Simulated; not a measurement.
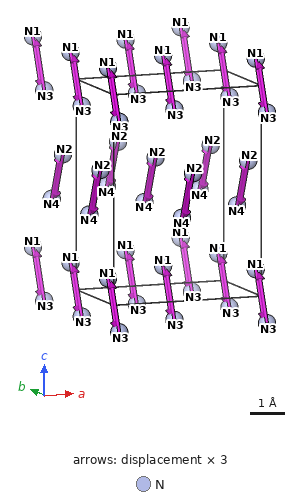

A relaxation of crystalline N (built on the iodine_64 type) (coarse preliminary run). The starting structure is drawn; purple arrows show the displacements (the part carried along by the change of the cell is left out), magnified 3 times.

A ball-and-stick model of the conventional cell (2 times the calculation's cell), repeated 1 × 2 × 1 with one cell outlined, seen slightly off an axis. Lengths and directions refer to the drawn axes.

Case: iodine type (Cmce, No. 64).

Level of theory: DFT PBEsol, scalar-relativistic, plane waves, PAW. Set-up: plane-wave cutoff 420 eV; k-point mesh 6 × 6 × 4; occupations gaussian; smearing width 0.1 eV; no spin polarisation; cell and atoms relaxed; force threshold 0.04 eV/Å; at most 70 steps.

**What happened in the run?**

The energy falls by 16.616 eV per cell of the calculation in 20 accepted moves (27 points after the start). Largest force component: 6 eV/Å at the start, 0.0096 eV/Å at the end. The pressure goes from −37.23 to 0.25 GPa. The line search rejected the trial steps at points 5, 10, 20 of the run. The SCF was repeated 4 times at an unchanged geometry on a basis and grid sized afresh for the cell, which shifted the energy by 0.197 eV per cell of the calculation at most. The largest moves relative to the cell, 0.54 Å, are those of N1, N2, N3 and N4. N3 goes along [0 1 1]. Cell: a 4.734 → 6.297 Å (+33.0 %), b 3.129 → 4.137 Å (+32.2 %), c 6.381 → 7.416 Å (+16.2 %). Volume +104.4 %. Among the contacts that change: N1–N3 1.764 → 1.100 Å. The space group stays Cmce (No. 64).

Cost: the PBEsol cell relaxation behind this (4 atoms in its input) took 56 s of wall time on one thread (processor not recorded). The program was a development build.
